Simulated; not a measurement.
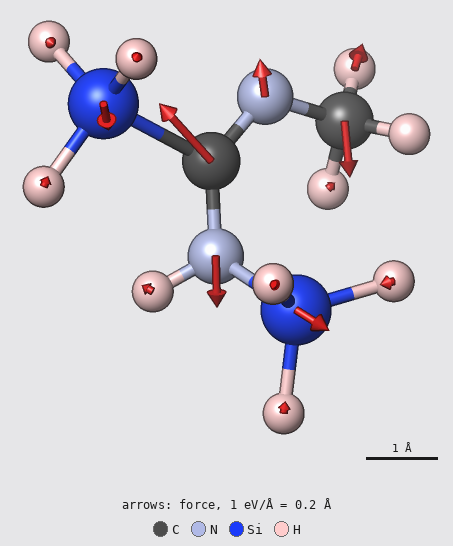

Starting geometry of C2H10N2Si2 with the computed forces as red arrows. Style: ball-and-stick. Shown at a tilt.

The run prepares the start of a later molecular dynamics calculation, from a guessed geometry.

Theory: UKS PBE-D4/STO-3G.

The input:
```yaml
crystal:
  periodic: [false, false, false]
  atoms:
    - { symbol: C, position_ang: [-0.8181, -2.0627, 0.7041] }
    - { symbol: "N", position_ang: [0.0783, -1.4828, -0.2729] }
    - { symbol: C, position_ang: [0.017, -0.2228, -0.5615] }
    - { symbol: Si, position_ang: [1.3663, 0.264, -2.0212] }
    - { symbol: "N", position_ang: [-0.7258, 0.795, -0.0493] }
    - { symbol: Si, position_ang: [-0.2483, 1.4259, 1.4797] }
    - { symbol: H, position_ang: [-1.0665, -3.0523, 0.4274] }
    - { symbol: H, position_ang: [-1.7814, -1.4627, 0.7022] }
    - { symbol: H, position_ang: [-0.4273, -2.0084, 1.738] }
    - { symbol: H, position_ang: [2.7119, 0.1414, -1.554] }
    - { symbol: H, position_ang: [1.0267, 1.6857, -2.3291] }
    - { symbol: H, position_ang: [1.0616, -0.5466, -3.2256] }
    - { symbol: H, position_ang: [-0.8264, 1.6355, -0.6625] }
    - { symbol: H, position_ang: [-1.1591, 2.5723, 1.7837] }
    - { symbol: H, position_ang: [-0.3787, 0.3593, 2.5333] }
    - { symbol: H, position_ang: [1.1468, 1.9364, 1.352] }
magnetization:
  spin_polarized: true
basis:
  gaussian: { orbitals: STO-3G }
hamiltonian:
  xc: pbe
  dispersion: d4
relax:
  f_tol: 0.02
  max_steps: 40
```

Launched with:
```bash
dft run input.yaml --threads 1 --pin off --max-ram 2048MiB --backend cpu --events-out ev --progress --plain --runs-dir out
```

Question: Is this structure relaxed? If not, where do the atoms go?

Answer: It isn't relaxed: the largest force vector, on C3, is 6.02 eV/Å. The final displacements have little in common with the starting forces (cosine between the two patterns 0.09). The largest move after the best rigid fit is that of H16, 1.74 Å. Largest moves by element: H 1.74 Å, Si 0.44 Å, N 0.43 Å, C 0.33 Å. Near-neighbour distances that change, for instance: C3–Si4 2.047 → 1.896 Å, C1–N2 1.447 → 1.530 Å, C3–N5 1.360 → 1.440 Å, N5–Si6 1.722 → 1.783 Å. Among the angles between lasting bonds that change: C3–N5–Si6 117.2° → 130.5°, Si6–N5–H13 104.7° → 112.5°, C3–Si4–H11 102.9° → 108.9°. Among other motions, groups turn about C3–N5 by about 30°, N5–Si6 by about 30°. Over 21 accepted moves (23 points after the start) the energy falls by 110.3 kJ/mol. The largest force component goes from 4.3 to 0.01 eV/Å. The line search rejected the trial steps at points 9, 15 of the run, counted from 0. The run took 2.6 min on 1 thread of Intel(R) Xeon(R) Processor @ 2.70GHz, on a shared host, peak memory 0.18 GiB.

Limits of the set-up: STO-3G is a minimal basis, so the numbers are rough.
